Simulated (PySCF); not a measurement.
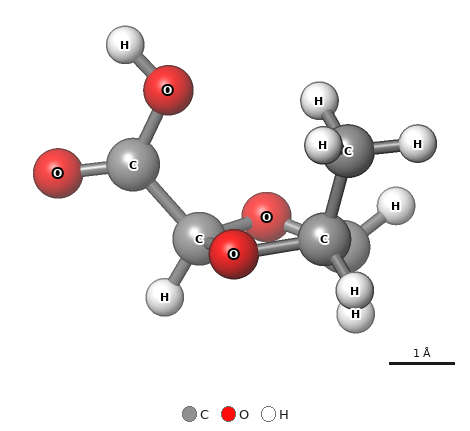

Figure 1. The input geometry (ball-and-stick view, seen at a tilt). Bond lengths as drawn: C–C 1.52 to 1.54 Å, C–H 1.09 to 1.11 Å, C–O 1.20 to 1.42 Å and H–O 0.97 Å.

## Run report: C₅H₈O₄, NMR shielding calculation

The run: NMR shielding calculation of C₅H₈O₄, SMILES C[C@@H]1CO[C@H](C(=O)O)O1. Method and program: GIAO PBE0/pcSseg-1 NMR shielding, non-relativistic, gas phase (PySCF 2.14.0).

The geometry comes from this level: GFN2-xTB. Figures and captions count atoms from 1; the log counts them from 0 in places.

The input:
```
{"job": {"xc": "PBE0", "basis": "pcSseg-1", "kind": "nmr", "pop": false}, "charge": 0, "multiplicity": 1}
C     -1.480534     1.122707     0.281190
C     -1.176983    -0.125461    -0.540331
C     -0.914977    -1.357657     0.335647
O      0.476538    -1.288353     0.574295
C      1.049601    -0.689960    -0.552692
C      2.173677     0.265757    -0.108460
O      3.305629     0.188832    -0.493479
O      1.743401     1.190326     0.739300
O      0.048074    -0.001250    -1.256453
H     -2.451552     1.022985     0.758758
H     -0.713888     1.260567     1.039122
H     -1.490076     1.992654    -0.369711
H     -1.961530    -0.297930    -1.283619
H     -1.163237    -2.284655    -0.198513
H     -1.423529    -1.330614     1.297753
H      1.503174    -1.439578    -1.228878
H      2.469212     1.783661     0.996162
```

The first line tells a small driver script what to run in PySCF; the rest is the geometry in Å.

Launched with:
```bash
OMP_NUM_THREADS=1 python <driver script> task.json out
```

What the program printed:
```
coarse grid: 14736 points
cycle   1  E = -495.3137531816  dE =  1.683e+00  |g| = 1.140e+00  |ddm| = 3.677e+00
cycle   2  E = -494.9130321018  dE =  4.007e-01  |g| = 1.884e+00  |ddm| = 1.943e+00
cycle   3  E = -495.5300651906  dE = -6.170e-01  |g| = 3.105e-01  |ddm| = 1.337e+00
cycle   4  E = -495.5462587292  dE = -1.619e-02  |g| = 1.058e-01  |ddm| = 2.549e-01
cycle   5  E = -495.5480901003  dE = -1.831e-03  |g| = 2.100e-02  |ddm| = 6.834e-02
cycle   6  E = -495.5481806276  dE = -9.053e-05  |g| = 5.777e-03  |ddm| = 1.921e-02
cycle   7  E = -495.5481874183  dE = -6.791e-06  |g| = 1.075e-03  |ddm| = 4.276e-03
final grid: 143848 points
cycle   8  E = -495.6445646026  dE = -2.039e-05  |g| = 1.741e-02  |ddm| = 2.720e-02
cycle   9  E = -495.6444850934  dE =  7.951e-05  |g| = 2.751e-02  |ddm| = 2.644e-02
cycle  10  E = -495.6446159305  dE = -1.308e-04  |g| = 3.316e-03  |ddm| = 1.695e-02
cycle  11  E = -495.6446179299  dE = -1.999e-06  |g| = 4.355e-04  |ddm| = 2.100e-03
cycle  12  E = -495.6446179606  dE = -3.068e-08  |g| = 1.581e-04  |ddm| = 4.414e-04
cycle  13  E = -495.6446179660  dE = -5.421e-09  |g| = 2.341e-05  |ddm| = 1.382e-04
cycle  14  E = -495.6446179661  dE = -8.436e-11  |g| = 1.200e-05  |ddm| = 2.666e-05
```

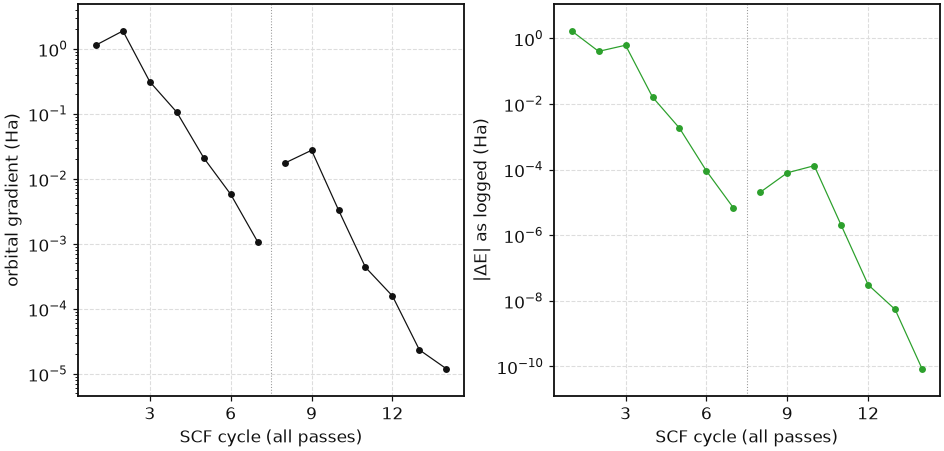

Figure 2. Convergence of the self-consistent field: orbital gradient and size of the energy change against the SCF cycle. The dotted line marks the change from a coarse to the final integration grid. The first 7 cycles use a coarse grid, the final grid takes over at cycle 8, and the field converges after 14 cycles in all.

```
converged SCF energy = -495.6446179661

GIAO shielding tensors (ppm)
atom      isotropic    diamagn.    paramagn.     s11        s22        s33       span
  0 C      163.736     248.049     -84.313    143.413    163.188    184.605     41.192
  1 C      108.560     246.737    -138.178     76.203     95.356    154.121     77.918
  2 C      111.618     247.109    -135.491     78.061    107.179    149.614     71.554
  3 O      255.602     398.065    -142.463    166.083    269.742    330.982    164.899
  4 C       78.275     240.052    -161.777     50.658     89.520     94.647     43.989
  5 C       13.549     248.347    -234.798    -92.241     53.749     79.138    171.379
  6 O     -113.048     398.491    -511.539   -357.255   -249.280    267.392    624.647
  7 O      136.900     392.617    -255.717     -6.610    170.175    247.134    253.744
  8 O      231.887     399.583    -167.696    142.999    257.511    295.150    152.150
  9 H       30.976      29.409       1.567     26.722     28.064     38.142     11.420
 10 H       29.480      30.398      -0.918     24.715     30.240     33.485      8.769
 11 H       30.280      29.519       0.761     26.462     27.902     36.475     10.013
 12 H       27.181      30.322      -3.141     22.858     26.240     32.444      9.586
 13 H       27.590      29.469      -1.878     22.567     25.793     34.412     11.845
 14 H       27.703      29.845      -2.142     24.377     25.921     32.811      8.435
 15 H       26.122      28.886      -2.764     22.778     23.553     32.034      9.255
 16 H       25.573      29.055      -3.482     20.340     22.431     33.947     13.607
```

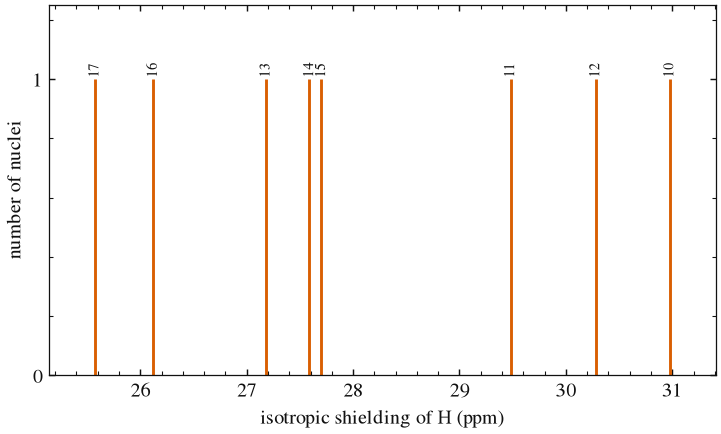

Figure 3. Isotropic shieldings of the hydrogen nuclei in this fixed geometry, labelled by atom number; shielding grows to the right, so chemical shift grows to the left. The least shielded is H17 (25.6 ppm), the most shielded H10 (31.0 ppm).

Results in brief:

| quantity | value |
| --- | --- |
| outcome | converged |
| total energy | −495.644618 hartree |
| HOMO | −7.52 eV |
| LUMO | −0.12 eV |
| dipole moment | 3.17 D |
| isotropic shielding, C | 13.5 to 163.7 ppm |
| isotropic shielding, O | −113.0 to 255.6 ppm |
| isotropic shielding, H | 25.6 to 31.0 ppm |
| hardware | 1 CPU thread, shared host |
| wall time | 24 s |
| peak memory | 0.92 GiB |

Hardware used: one thread of Arm Neoverse V2. The machine was shared with other jobs.
